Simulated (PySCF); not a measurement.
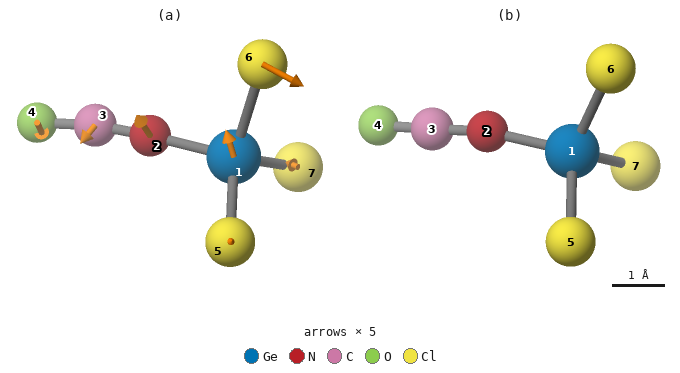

The structure of GeCNOCl3 before (left) and after (right) a relaxation, at one scale. The orange arrows give the displacements, magnified 5 times.

Style: ball-and-stick. Shown at a tilt.

The start comes from GFN2-xTB. Its atoms were then displaced at random by about 0.03 Å.

These are results of PBE0-D3(BJ)/def2-SVP geometry optimisation, gas phase in PySCF 2.14.0, density-fitted response routines, not measurements. 

Question: Summarise the run.

Answer: The relaxation stopped without meeting its thresholds, so the last structure isn't shown to be converged. The atom that moves furthest after the best rigid fit is Cl6 (0.19 Å). By element the largest moves are Cl 0.19 Å, O 0.17 Å, N 0.15 Å, Ge 0.12 Å, C 0.10 Å. Among the contacts that change: Ge1–Cl6 2.218 → 2.120 Å, Ge1–Cl5 2.050 → 2.123 Å, Ge1–Cl7 2.063 → 2.125 Å, N2–C3 1.171 → 1.200 Å. Bond angles that change, for instance: Ge1–N2–C3 176.4° → 166.8°, N2–C3–O4 170.4° → 178.6°, N2–Ge1–Cl6 102.9° → 109.2°. Over 40 geometry steps the energy falls by 0.311 eV.

Timing: the PBE0-D3(BJ)/def2-SVP geometry optimisation behind this (7 atoms in its input) lasted 12 min of wall time on one thread of AMD EPYC, with a peak memory of 0.52 GiB. The host was shared with other jobs.
